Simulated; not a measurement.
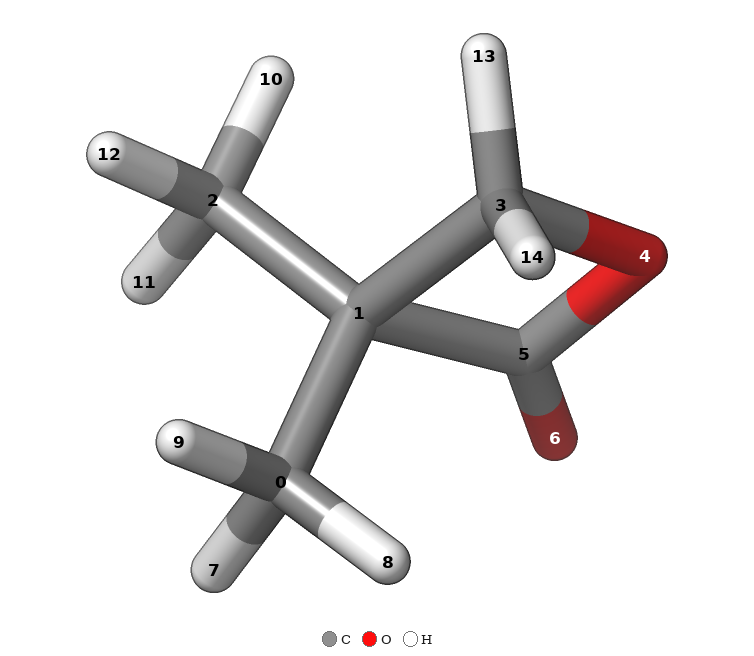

The picture shows the input geometry. Atoms are numbered from 0, in the order of the input.

Input:

```yaml
crystal:
  periodic: [false, false, false]
  atoms:
    - {symbol: C, position_ang: [-1.514433, 0.048604, 0.162763]}
    - {symbol: C, position_ang: [-0.003702, 0.012348, 0.035936]}
    - {symbol: C, position_ang: [0.613912, -1.149158, 0.790384]}
    - {symbol: C, position_ang: [0.557718, 0.273480, -1.369216]}
    - {symbol: O, position_ang: [1.135417, 1.532188, -0.925106]}
    - {symbol: C, position_ang: [0.661158, 1.352316, 0.338965]}
    - {symbol: O, position_ang: [0.790222, 2.070923, 1.272354]}
    - {symbol: H, position_ang: [-1.802516, 0.147066, 1.211251]}
    - {symbol: H, position_ang: [-1.944753, 0.889314, -0.385750]}
    - {symbol: H, position_ang: [-1.951308, -0.875232, -0.225206]}
    - {symbol: H, position_ang: [1.701326, -1.162549, 0.689434]}
    - {symbol: H, position_ang: [0.374712, -1.078227, 1.853287]}
    - {symbol: H, position_ang: [0.221775, -2.098158, 0.415577]}
    - {symbol: H, position_ang: [1.338355, -0.408307, -1.708783]}
    - {symbol: H, position_ang: [-0.177894, 0.445388, -2.155893]}
basis:
  gaussian: {orbitals: def2-SVP}
magnetization: {spin_polarized: true, initial_magnetization: 0}
hamiltonian: {xc: {name: BLYP}}
md: {timestep: 2 fs, n_steps: 50, ensemble: nvt_nose_hoover, temperature: 300, initial_velocities: maxwell_boltzmann, seed: 223}
```

It was started with:

```sh
dft run in.yaml --threads 2 --pin off --events-out ev --progress --plain --max-ram 32768MiB --backend cpu
```

What the program printed (its end):

```
mean field -9398.47651570 eV, -345.3876414356 hartree, gradient 2.4e-5 eV, S^2 0.000000; 1 other end points of the search recorded, 0 dependent functions left out
the calculation of the forces begins
reference -9398.47681543 eV, -345.3876524506 hartree; 27, 27 occupied and 111, 111 virtual orbitals, 1540 factors
md step    50: t =   100.00 fs  T =   244.8 K  F+E_penalty+E_count = -9398.47651570 eV  E_kin = 0.411326 eV  conserved = -9398.19413100 eV  (33 SCF iters)
Total energy: -9398.47681543 eV, -345.3876524506 hartree
Atom 0 at    -1.494438     0.084003     0.160339 Å, force    -0.852708     0.077764     0.106537 eV/Å
Atom 1 at    -0.013451    -0.015044     0.032589 Å, force     1.698554     0.665903    -0.692042 eV/Å
Atom 2 at     0.647102    -1.139354     0.817942 Å, force    -2.193023    -1.961289     0.637959 eV/Å
Atom 3 at     0.580260     0.242540    -1.409354 Å, force    -0.278526     0.529496     0.078468 eV/Å
Atom 4 at     1.076473     1.557714    -0.959002 Å, force     0.407332     0.479435     0.186369 eV/Å
Atom 5 at     0.642360     1.364549     0.360555 Å, force    -0.197417    -2.380110    -3.267138 eV/Å
Atom 6 at     0.801253     2.036248     1.299852 Å, force     0.422320     2.090561     2.586715 eV/Å
Atom 7 at    -1.779854     0.284396     1.215766 Å, force    -0.148820    -0.570859    -0.026473 eV/Å
Atom 8 at    -1.879934     0.963933    -0.372263 Å, force    -0.060641     0.250829    -0.389374 eV/Å
Atom 9 at    -1.950985    -0.805631    -0.304210 Å, force    -0.466808    -0.219241     0.370165 eV/Å
Atom 10 at     1.732514    -1.253789     0.812425 Å, force     0.495127     0.391726    -0.225482 eV/Å
Atom 11 at     0.289037    -0.997184     1.874986 Å, force     0.463875    -0.243210    -0.251314 eV/Å
Atom 12 at     0.199640    -2.172948     0.495031 Å, force     0.605443     1.296523     0.355754 eV/Å
Atom 13 at     1.428790    -0.428555    -1.656061 Å, force    -0.062752     0.056860    -0.151500 eV/Å
Atom 14 at    -0.081226     0.424960    -2.308805 Å, force     0.168045    -0.464389     0.681356 eV/Å
Dipole moment:    -0.272004    -0.621793    -0.268048 e Å
```

The run converged.

The run behind this (15 atoms in its input) took 4.5 min (wall time) on 2 threads of AMD EPYC 7R13. The host was shared, and the program was a development build.
